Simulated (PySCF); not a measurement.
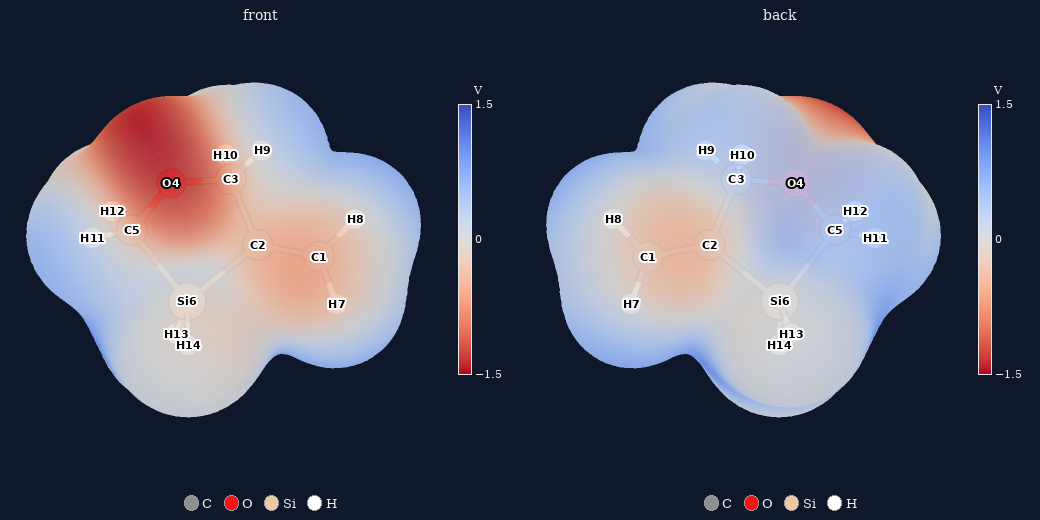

C$_{4}$H$_{8}$OSi (SMILES C=C1COC[SiH2]1). The electrostatic potential painted on the density surface at 0.001 e/bohr³, seen from the front and from behind; the colour scale runs from red (negative) to blue (positive).

Geometry: GFN2-xTB.

These are results of PySCF 2.14.0, PBE0/pcSseg-1, SCF density, gas phase, non-relativistic, not measurements.

```xyz
14

C     1.9777    0.9051    0.0566
C     0.7634    0.3797    0.0372
C    -0.4987    1.2005   -0.0896
O    -1.6044    0.4955    0.4206
C    -1.6052   -0.8491   -0.0425
Si    0.2121   -1.4223    0.1537
H     2.8564    0.2875    0.1371
H     2.1479    1.9695   -0.0107
H    -0.4448    2.1392    0.4658
H    -0.6600    1.4335   -1.1572
H    -2.3353   -1.3784    0.5669
H    -1.9490   -0.8834   -1.0864
H     0.6668   -2.2634   -0.9541
H     0.4725   -2.0142    1.4654
```

Which sites attract a positive test charge, and which a negative one?

A positive charge is drawn to the negative regions and a negative charge to the positive ones. The most negative region (about −1.4 V) lies over O4, the most positive (about +0.9 V) over Si6. O4 is a likely acceptor of a hydrogen bond.

How polar is the molecule by this calculation?

Its dipole moment is 1.32 D.

Cost: the PBE0/pcSseg-1 NMR shielding run behind this (14 atoms in its input) took 39 s of wall time on one thread of Arm Neoverse N1, with a peak memory of 0.71 GiB. The host was shared with other jobs, which can slow a run.
